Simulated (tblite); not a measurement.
# C₄H₆FGaO₂: geometry relaxation

System: C₄H₆FGaO₂, SMILES FCC1=C[O][GaH2-][O+]=C1.
Method: GFN2-xTB geometry optimisation, gas phase (tblite 0.8.0).

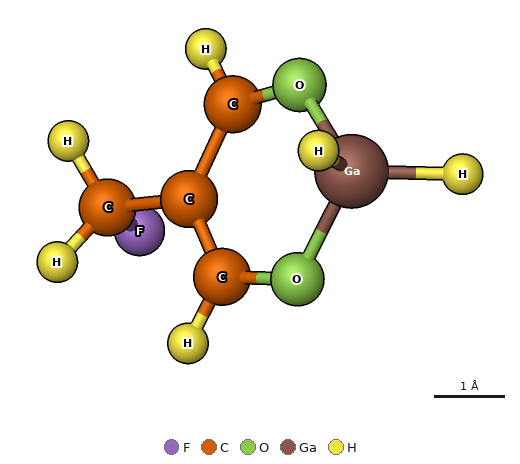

*The starting structure (ball-and-stick view, seen at a tilt). Sticks mark near contacts.*

Bond lengths as drawn: C–C 1.34 to 1.52 Å, C–F 1.37 Å, C–H 1.08 to 1.12 Å, C–O 1.26 to 1.40 Å, Ga–H 1.60 to 1.61 Å and Ga–O 1.83 Å.

## Input file
```
{"job": {"kind": "relax", "xc": "GFN2-xTB", "basis": "xTB"}, "charge": 0, "multiplicity": 1}
F     -2.686900     0.031100    -1.179500
C     -2.170200    -0.006000     0.087700
C     -0.654300    -0.046400     0.020900
C     -0.055400    -1.231000    -0.161100
O      1.326000    -1.408600    -0.261300
Ga     2.463400    -0.006900     0.010100
O      1.309900     1.418000     0.009200
C      0.056700     1.276600     0.030800
H     -2.503200     0.878400     0.664400
H     -2.559600    -0.909300     0.628500
H     -0.664400    -2.135700    -0.214200
H      3.141700    -0.149900     1.468300
H      3.541900     0.118000    -1.166100
H     -0.546400     2.171100     0.040200
```

The first line tells a small driver script what to run in tblite; the rest is the geometry in Å.

Run on 1 CPU thread, shared host.

Launched with:
```bash
OMP_NUM_THREADS=1 python <driver script> task.json out
```

## What the program printed
```
step      E/eV     max force
  0    -699.05953    4.644
  1    -699.61662    2.348
  2    -699.73113    1.292
  3    -699.79746    0.646
  4    -699.82682    0.360
  5    -699.83844    0.318
  6    -699.85812    0.255
  7    -699.86439    0.172
  8    -699.86751    0.149
  9    -699.86921    0.103
 10    -699.87068    0.083
 11    -699.87174    0.077
 12    -699.87258    0.070
 13    -699.87332    0.062
 14    -699.87389    0.053
 15    -699.87423    0.047
 16    -699.87446    0.042
 17    -699.87468    0.037
 18    -699.87492    0.043
 19    -699.87514    0.036
 20    -699.87534    0.038
 21    -699.87559    0.047
 22    -699.87596    0.058
 23    -699.87639    0.065
 24    -699.87676    0.042
 25    -699.87701    0.036
 26    -699.87723    0.045
 27    -699.87749    0.042
 28    -699.87776    0.038
 29    -699.87799    0.039
 30    -699.87820    0.045
 31    -699.87850    0.058
 32    -699.87895    0.061
 33    -699.87956    0.071
 34    -699.88021    0.060
 35    -699.88073    0.064
 36    -699.88106    0.049
 37    -699.88124    0.029
 38    -699.88135    0.026
 39    -699.88145    0.031
 40    -699.88157    0.041
 41    -699.88174    0.042
 42    -699.88194    0.046
 43    -699.88215    0.040
 44    -699.88236    0.053
 45    -699.88258    0.053
 46    -699.88279    0.044
 47    -699.88292    0.034
 48    -699.88299    0.018
 49    -699.88303    0.016
 50    -699.88306    0.018
 51    -699.88310    0.021
 52    -699.88314    0.016
 53    -699.88318    0.019
 54    -699.88321    0.018
 55    -699.88326    0.023
 56    -699.88331    0.023
 57    -699.88335    0.018
 58    -699.88338    0.017
 59    -699.88340    0.013
 60    -699.88343    0.017
 61    -699.88345    0.013
 62    -699.88346    0.008
```

## Trajectory as extended XYZ (Å, eV, eV/Å), 16 of the 63 frames kept, from step=0 to step=62
```
14
Properties=species:S:1:pos:R:3:forces:R:3 step=0 energy=-699.05953
F    -2.6869    0.0311   -1.1795   -0.1740   0.0350   0.2330
C    -2.1702   -0.0060    0.0877    0.2530  -0.2120   0.9240
C    -0.6543   -0.0464    0.0209   -0.0930   3.3280   0.1730
C    -0.0554   -1.2310   -0.1611    4.4530  -1.2930  -0.2590
O     1.3260   -1.4086   -0.2613   -4.4410   0.3330   0.1400
Ga    2.4634   -0.0069    0.0101    2.4300  -0.6780   0.2870
O     1.3099    1.4180    0.0092   -1.7660   0.2710  -0.0320
C     0.0567    1.2766    0.0308    0.1990  -2.6590  -0.0870
H    -2.5032    0.8784    0.6644   -0.0510  -0.1470  -0.5020
H    -2.5596   -0.9093    0.6285    0.1670   0.4890  -0.6590
H    -0.6644   -2.1357   -0.2142    0.3180  -0.0050  -0.0830
H     3.1417   -0.1499    1.4683   -0.3940   0.1500  -0.4140
H     3.5419    0.1180   -1.1661   -0.5240   0.0470   0.2550
H    -0.5464    2.1711    0.0402   -0.3770   0.3410   0.0230
14
Properties=species:S:1:pos:R:3:forces:R:3 step=4 energy=-699.82682
F    -2.6950    0.0309   -1.1541   -0.0780   0.0230  -0.0140
C    -2.1459   -0.0006    0.1107   -0.2700   0.0580   0.0320
C    -0.6528    0.0021    0.0262   -0.1270   0.1480   0.1130
C    -0.0081   -1.2175   -0.1515    0.1060  -0.0470   0.0100
O     1.2329   -1.4057   -0.2634    0.2550   0.2300   0.0220
Ga    2.5925   -0.0206    0.0291    0.1310  -0.0480   0.0370
O     1.2716    1.4000    0.0023    0.1750  -0.3070  -0.0710
C     0.0230    1.2250    0.0274    0.0350  -0.1260   0.0020
H    -2.5131    0.8803    0.6404   -0.0750   0.1350  -0.0410
H    -2.5470   -0.8963    0.5965    0.1060  -0.0590  -0.0550
H    -0.6350   -2.1183   -0.2193   -0.0400   0.0340  -0.0170
H     3.1196   -0.1484    1.4532   -0.0060  -0.0460   0.2460
H     3.5160    0.1169   -1.1632    0.0560   0.0060  -0.2900
H    -0.5593    2.1519    0.0434   -0.2670  -0.0030   0.0260
14
Properties=species:S:1:pos:R:3:forces:R:3 step=8 energy=-699.86751
F    -2.7111    0.0352   -1.1526   -0.0330   0.0250  -0.0120
C    -2.1649    0.0095    0.1138    0.0220  -0.0220  -0.0230
C    -0.6667    0.0055    0.0404   -0.0180  -0.0380  -0.0200
C     0.0016   -1.2058   -0.1451   -0.0380   0.0230   0.0050
O     1.2474   -1.3715   -0.2588   -0.0120   0.0620   0.0490
Ga    2.6400   -0.0274    0.0360   -0.0040  -0.0010  -0.0200
O     1.2770    1.3527   -0.0104   -0.0540   0.0740  -0.0180
C     0.0226    1.2159    0.0291   -0.0050  -0.0310   0.0260
H    -2.5321    0.9011    0.6318   -0.0620  -0.0630  -0.0110
H    -2.5351   -0.9045    0.5867   -0.0780   0.0400   0.0410
H    -0.6271   -2.1071   -0.2237    0.0900   0.0030  -0.0200
H     3.1156   -0.1562    1.4882    0.0370  -0.0220   0.0500
H     3.5181    0.1163   -1.2052    0.0080  -0.0180  -0.0510
H    -0.5858    2.1358    0.0476    0.1460  -0.0320   0.0010
14
Properties=species:S:1:pos:R:3:forces:R:3 step=12 energy=-699.87258
F    -2.7184    0.0390   -1.1544   -0.0130  -0.0160  -0.0130
C    -2.1703    0.0077    0.1110   -0.0350   0.0020   0.0050
C    -0.6727    0.0028    0.0400    0.0110   0.0250   0.0040
C     0.0013   -1.2025   -0.1438    0.0230  -0.0120   0.0010
O     1.2496   -1.3561   -0.2489    0.0200   0.0030   0.0300
Ga    2.6468   -0.0276    0.0354    0.0310   0.0240   0.0210
O     1.2750    1.3558   -0.0146    0.0480  -0.0370   0.0080
C     0.0232    1.2102    0.0322    0.0070   0.0270  -0.0180
H    -2.5447    0.8944    0.6293   -0.0200   0.0210   0.0140
H    -2.5474   -0.8996    0.5911   -0.0450  -0.0150  -0.0130
H    -0.6130   -2.1094   -0.2284    0.0140  -0.0520  -0.0210
H     3.1216   -0.1609    1.4979    0.0180  -0.0030  -0.0660
H     3.5188    0.1123   -1.2182   -0.0250  -0.0250   0.0280
H    -0.5705    2.1335    0.0494   -0.0350   0.0580   0.0190
14
Properties=species:S:1:pos:R:3:forces:R:3 step=17 energy=-699.87468
F    -2.7239    0.0373   -1.1566    0.0120   0.0010   0.0190
C    -2.1764    0.0079    0.1105   -0.0060   0.0000  -0.0070
C    -0.6750    0.0044    0.0396   -0.0340  -0.0010  -0.0020
C     0.0038   -1.2015   -0.1425   -0.0140   0.0060   0.0070
O     1.2535   -1.3493   -0.2367    0.0050  -0.0100   0.0170
Ga    2.6524   -0.0224    0.0371   -0.0090   0.0020   0.0000
O     1.2775    1.3507   -0.0143   -0.0320   0.0100   0.0080
C     0.0234    1.2122    0.0318   -0.0070  -0.0140   0.0150
H    -2.5539    0.8949    0.6295    0.0170  -0.0140  -0.0230
H    -2.5609   -0.8993    0.5887    0.0210   0.0170  -0.0210
H    -0.6012   -2.1163   -0.2348    0.0050   0.0300  -0.0020
H     3.1318   -0.1639    1.4911    0.0360   0.0030  -0.0070
H     3.5150    0.1044   -1.2197    0.0010  -0.0130  -0.0090
H    -0.5668    2.1405    0.0541    0.0040  -0.0160   0.0050
14
Properties=species:S:1:pos:R:3:forces:R:3 step=21 energy=-699.87559
F    -2.7255    0.0364   -1.1581   -0.0080   0.0150  -0.0440
C    -2.1795    0.0083    0.1078    0.0060  -0.0100  -0.0160
C    -0.6796    0.0044    0.0394    0.0320  -0.0020   0.0060
C     0.0045   -1.1988   -0.1396    0.0010  -0.0110   0.0030
O     1.2550   -1.3473   -0.2233   -0.0150   0.0130   0.0110
Ga    2.6511   -0.0187    0.0371    0.0280  -0.0120   0.0030
O     1.2726    1.3485   -0.0104    0.0240   0.0200   0.0140
C     0.0189    1.2109    0.0359    0.0060   0.0150   0.0050
H    -2.5550    0.8960    0.6251   -0.0050   0.0030  -0.0010
H    -2.5634   -0.8988    0.5824   -0.0040  -0.0210   0.0270
H    -0.5960   -2.1133   -0.2393   -0.0420  -0.0210   0.0000
H     3.1505   -0.1642    1.4847    0.0200   0.0130  -0.0050
H     3.5129    0.0952   -1.2229   -0.0130  -0.0040  -0.0110
H    -0.5669    2.1409    0.0590   -0.0310   0.0010   0.0080
14
Properties=species:S:1:pos:R:3:forces:R:3 step=25 energy=-699.87701
F    -2.7271    0.0390   -1.1695    0.0250  -0.0170   0.0140
C    -2.1834    0.0065    0.0983    0.0160   0.0140   0.0100
C    -0.6825    0.0045    0.0401    0.0070   0.0070  -0.0150
C     0.0025   -1.1984   -0.1337   -0.0060  -0.0020  -0.0040
O     1.2543   -1.3433   -0.1983   -0.0050  -0.0220  -0.0010
Ga    2.6566   -0.0167    0.0383   -0.0080  -0.0040  -0.0120
O     1.2687    1.3532    0.0018    0.0100  -0.0030   0.0250
C     0.0149    1.2123    0.0449    0.0130   0.0020  -0.0060
H    -2.5563    0.8955    0.6151   -0.0300  -0.0040   0.0030
H    -2.5660   -0.9007    0.5770   -0.0140   0.0170  -0.0290
H    -0.6002   -2.1116   -0.2461    0.0060  -0.0040   0.0110
H     3.1890   -0.1596    1.4724    0.0050   0.0170   0.0240
H     3.5049    0.0789   -1.2324   -0.0200   0.0060  -0.0290
H    -0.5762    2.1399    0.0699    0.0020  -0.0090   0.0080
14
Properties=species:S:1:pos:R:3:forces:R:3 step=29 energy=-699.87799
F    -2.7216    0.0372   -1.1753    0.0090   0.0080  -0.0230
C    -2.1827    0.0085    0.0943   -0.0240  -0.0030  -0.0150
C    -0.6818    0.0061    0.0376   -0.0170  -0.0080   0.0200
C     0.0004   -1.1990   -0.1311    0.0100   0.0010   0.0050
O     1.2525   -1.3465   -0.1841    0.0130  -0.0070  -0.0100
Ga    2.6594   -0.0175    0.0375    0.0010  -0.0050   0.0160
O     1.2701    1.3557    0.0161   -0.0050  -0.0130   0.0060
C     0.0160    1.2136    0.0497   -0.0010  -0.0150   0.0210
H    -2.5649    0.8946    0.6101    0.0090   0.0040  -0.0070
H    -2.5706   -0.8986    0.5678    0.0140  -0.0050   0.0030
H    -0.6025   -2.1119   -0.2466    0.0060   0.0100   0.0150
H     3.2124   -0.1512    1.4697   -0.0180   0.0180  -0.0290
H     3.4936    0.0712   -1.2462   -0.0310   0.0060  -0.0050
H    -0.5808    2.1375    0.0786    0.0350   0.0090   0.0020
14
Properties=species:S:1:pos:R:3:forces:R:3 step=33 energy=-699.87956
F    -2.7086    0.0373   -1.1948   -0.0120   0.0190  -0.0150
C    -2.1876    0.0105    0.0813    0.0600  -0.0230  -0.0010
C    -0.6851    0.0057    0.0417    0.0530  -0.0010   0.0190
C     0.0004   -1.1990   -0.1227   -0.0040  -0.0010   0.0300
O     1.2529   -1.3537   -0.1621   -0.0310   0.0550   0.0010
Ga    2.6625   -0.0201    0.0388   -0.0270   0.0080  -0.0650
O     1.2703    1.3523    0.0449    0.0210  -0.0530   0.0000
C     0.0161    1.2107    0.0669   -0.0020   0.0240   0.0070
H    -2.5759    0.8948    0.5964    0.0150   0.0010  -0.0350
H    -2.5745   -0.8978    0.5512   -0.0270  -0.0270   0.0050
H    -0.6038   -2.1092   -0.2416   -0.0120  -0.0300   0.0030
H     3.2483   -0.1289    1.4536   -0.0020   0.0000   0.0230
H     3.4590    0.0596   -1.2712   -0.0270   0.0080   0.0160
H    -0.5747    2.1374    0.0955   -0.0070   0.0190   0.0110
14
Properties=species:S:1:pos:R:3:forces:R:3 step=37 energy=-699.88124
F    -2.6928    0.0401   -1.2159    0.0250  -0.0050   0.0140
C    -2.1863    0.0092    0.0676   -0.0130   0.0000   0.0050
C    -0.6841    0.0059    0.0498   -0.0200   0.0020   0.0020
C    -0.0011   -1.2005   -0.1089   -0.0100  -0.0030   0.0070
O     1.2507   -1.3549   -0.1411    0.0020   0.0010   0.0090
Ga    2.6609   -0.0223    0.0329    0.0000   0.0030   0.0150
O     1.2740    1.3410    0.0759   -0.0040   0.0210  -0.0100
C     0.0185    1.2099    0.0867    0.0050  -0.0090  -0.0020
H    -2.5834    0.8938    0.5751    0.0190   0.0010  -0.0110
H    -2.5818   -0.8996    0.5325   -0.0070   0.0060  -0.0220
H    -0.6065   -2.1106   -0.2330    0.0060  -0.0010   0.0140
H     3.2817   -0.1040    1.4375   -0.0120  -0.0150  -0.0160
H     3.4163    0.0507   -1.2969    0.0110   0.0100  -0.0190
H    -0.5667    2.1409    0.1155   -0.0010  -0.0100   0.0150
14
Properties=species:S:1:pos:R:3:forces:R:3 step=41 energy=-699.88174
F    -2.6828    0.0400   -1.2225   -0.0040   0.0060  -0.0400
C    -2.1869    0.0088    0.0637    0.0130   0.0080  -0.0120
C    -0.6856    0.0055    0.0534    0.0280  -0.0120   0.0070
C    -0.0030   -1.2012   -0.1022    0.0200  -0.0020   0.0020
O     1.2493   -1.3542   -0.1301    0.0050  -0.0070   0.0070
Ga    2.6603   -0.0215    0.0313    0.0070   0.0050  -0.0410
O     1.2738    1.3424    0.0829   -0.0030  -0.0050  -0.0110
C     0.0188    1.2085    0.0930   -0.0130   0.0080   0.0080
H    -2.5817    0.8957    0.5663   -0.0200   0.0140   0.0170
H    -2.5874   -0.9003    0.5219   -0.0090   0.0000   0.0150
H    -0.6064   -2.1120   -0.2267   -0.0030  -0.0060   0.0160
H     3.2913   -0.1012    1.4287   -0.0010  -0.0170   0.0080
H     3.4053    0.0497   -1.3083   -0.0050   0.0070   0.0150
H    -0.5658    2.1395    0.1265   -0.0160  -0.0010   0.0090
14
Properties=species:S:1:pos:R:3:forces:R:3 step=45 energy=-699.88258
F    -2.6641    0.0418   -1.2397    0.0080   0.0220   0.0290
C    -2.1863    0.0104    0.0554    0.0000  -0.0010  -0.0060
C    -0.6841    0.0026    0.0615   -0.0190   0.0090  -0.0100
C    -0.0014   -1.2042   -0.0901   -0.0020  -0.0030   0.0120
O     1.2510   -1.3555   -0.1135    0.0130  -0.0180  -0.0100
Ga    2.6608   -0.0192    0.0204   -0.0100   0.0010   0.0270
O     1.2727    1.3443    0.0872   -0.0080  -0.0120  -0.0020
C     0.0180    1.2070    0.1041    0.0010  -0.0030   0.0000
H    -2.5824    0.9007    0.5551   -0.0150  -0.0400  -0.0310
H    -2.5982   -0.8982    0.5074    0.0140   0.0390   0.0030
H    -0.6053   -2.1162   -0.2085    0.0140   0.0060   0.0120
H     3.2986   -0.1045    1.4160    0.0030  -0.0090  -0.0180
H     3.3892    0.0547   -1.3250    0.0120   0.0070  -0.0100
H    -0.5691    2.1359    0.1475   -0.0130   0.0020   0.0040
14
Properties=species:S:1:pos:R:3:forces:R:3 step=50 energy=-699.88306
F    -2.6524    0.0465   -1.2498   -0.0060   0.0000  -0.0060
C    -2.1856    0.0113    0.0482   -0.0010   0.0020   0.0010
C    -0.6842    0.0016    0.0647    0.0030  -0.0010  -0.0030
C    -0.0001   -1.2057   -0.0807   -0.0020   0.0010  -0.0030
O     1.2522   -1.3591   -0.1022   -0.0030   0.0090  -0.0040
Ga    2.6593   -0.0179    0.0168    0.0040  -0.0030  -0.0170
O     1.2709    1.3437    0.0935    0.0020   0.0000   0.0050
C     0.0164    1.2063    0.1116    0.0000   0.0010  -0.0030
H    -2.5871    0.9001    0.5433   -0.0080   0.0080   0.0020
H    -2.6029   -0.8940    0.4988    0.0020  -0.0090  -0.0020
H    -0.6032   -2.1180   -0.1956   -0.0020  -0.0060   0.0120
H     3.3104   -0.1059    1.4037    0.0110  -0.0060   0.0050
H     3.3783    0.0566   -1.3365   -0.0030   0.0060   0.0120
H    -0.5727    2.1340    0.1620    0.0030  -0.0010  -0.0030
14
Properties=species:S:1:pos:R:3:forces:R:3 step=54 energy=-699.88321
F    -2.6508    0.0487   -1.2524   -0.0060  -0.0110   0.0030
C    -2.1865    0.0122    0.0468   -0.0010   0.0000  -0.0080
C    -0.6848    0.0015    0.0640   -0.0060   0.0030  -0.0010
C    -0.0006   -1.2060   -0.0786   -0.0030   0.0000   0.0030
O     1.2519   -1.3576   -0.1026    0.0000   0.0000  -0.0050
Ga    2.6595   -0.0186    0.0147    0.0030   0.0020   0.0130
O     1.2710    1.3437    0.0956   -0.0020  -0.0030   0.0010
C     0.0166    1.2058    0.1115    0.0000   0.0010   0.0080
H    -2.5910    0.9014    0.5399    0.0110  -0.0130   0.0070
H    -2.6027   -0.8948    0.4965   -0.0020   0.0110  -0.0110
H    -0.6021   -2.1205   -0.1862   -0.0040   0.0020   0.0080
H     3.3146   -0.1102    1.4007    0.0030  -0.0050  -0.0040
H     3.3773    0.0611   -1.3369    0.0050   0.0050  -0.0080
H    -0.5730    2.1328    0.1646    0.0020   0.0080  -0.0070
14
Properties=species:S:1:pos:R:3:forces:R:3 step=58 energy=-699.88338
F    -2.6502    0.0483   -1.2569   -0.0030   0.0050  -0.0060
C    -2.1873    0.0129    0.0425    0.0000  -0.0070   0.0020
C    -0.6860    0.0020    0.0634    0.0060   0.0010  -0.0020
C    -0.0019   -1.2061   -0.0747    0.0060   0.0050   0.0030
O     1.2508   -1.3564   -0.1023    0.0000  -0.0070   0.0030
Ga    2.6602   -0.0188    0.0140    0.0010   0.0030  -0.0030
O     1.2708    1.3426    0.1013    0.0020  -0.0030   0.0080
C     0.0163    1.2058    0.1144   -0.0020   0.0040  -0.0110
H    -2.5925    0.9004    0.5373    0.0020   0.0020   0.0000
H    -2.6037   -0.8943    0.4898   -0.0100  -0.0110   0.0080
H    -0.6028   -2.1223   -0.1733   -0.0020   0.0100   0.0010
H     3.3236   -0.1146    1.3954    0.0000  -0.0060   0.0040
H     3.3741    0.0665   -1.3400    0.0000   0.0040  -0.0050
H    -0.5722    2.1336    0.1669    0.0000   0.0020  -0.0030
14
Properties=species:S:1:pos:R:3:forces:R:3 step=62 energy=-699.88346
F    -2.6521    0.0487   -1.2567    0.0030   0.0010   0.0070
C    -2.1876    0.0118    0.0425   -0.0010   0.0010   0.0020
C    -0.6859    0.0025    0.0619   -0.0040  -0.0010  -0.0020
C    -0.0014   -1.2055   -0.0739    0.0000  -0.0020  -0.0020
O     1.2509   -1.3569   -0.1053    0.0040   0.0010   0.0070
Ga    2.6607   -0.0183    0.0138    0.0030  -0.0010  -0.0030
O     1.2709    1.3420    0.1020   -0.0020   0.0020   0.0020
C     0.0161    1.2065    0.1117    0.0010  -0.0020   0.0040
H    -2.5917    0.8995    0.5382   -0.0010  -0.0020  -0.0030
H    -2.6048   -0.8954    0.4902    0.0050   0.0020  -0.0030
H    -0.6035   -2.1212   -0.1675   -0.0020   0.0000  -0.0020
H     3.3223   -0.1206    1.3962   -0.0020  -0.0030  -0.0020
H     3.3771    0.0718   -1.3393   -0.0040   0.0030   0.0010
H    -0.5718    2.1346    0.1641    0.0010   0.0010  -0.0070
```

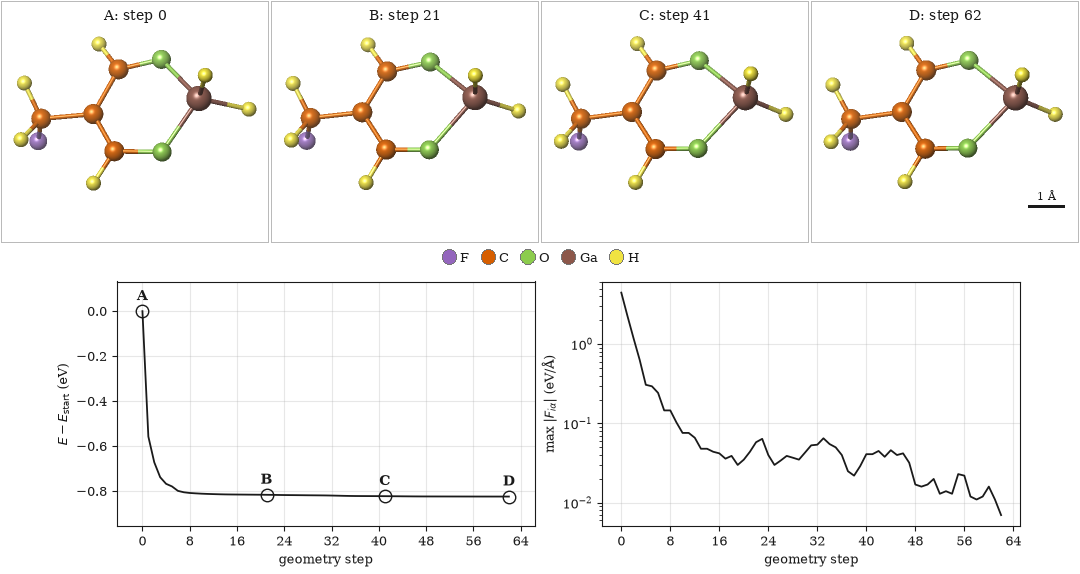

*Frames of the relaxation (ball-and-stick view, seen at a tilt) above the curves, on which the letters mark them (steps are counted from 0).*

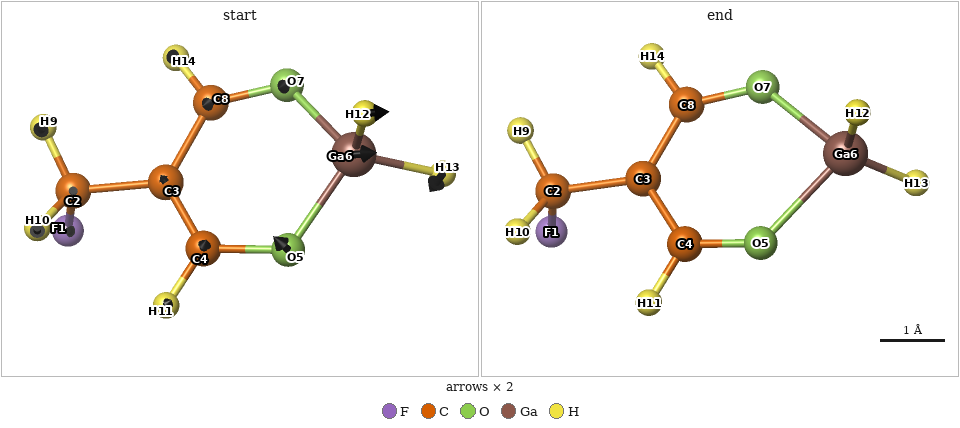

*Before (left) and after (right) the relaxation, at one scale (ball-and-stick view, seen at a tilt). The black arrows give the displacements, magnified 2 times.*

The largest move after the best rigid fit is that of H13, 0.24 Å. Largest moves by element: H 0.24 Å, Ga 0.20 Å, O 0.18 Å, C 0.11 Å, F 0.09 Å. Distances before and after: C4–O5 1.396 → 1.262 Å, Ga6–O7 1.833 → 1.947 Å, C3–C8 1.502 → 1.395 Å, Ga6–H12 1.615 → 1.536 Å. Among the angles that change: H12–Ga6–H13 112.8° → 126.6°, O5–Ga6–O7 101.8° → 88.1°, C4–O5–Ga6 120.5° → 129.4°. Over 62 geometry steps the energy falls by 0.824 eV. Largest force component: 4.5 eV/Å at the start, 0.007 eV/Å at the end. (Atoms are counted from 1 in the order of the input.)

## Summary

| quantity | value |
| --- | --- |
| outcome | converged |
| total energy | −699.8835 eV |
| wall time | 0.59 s |
| peak memory | 0.18 GiB |

Hardware used: one thread of Arm Neoverse N1. The machine was shared with other jobs.
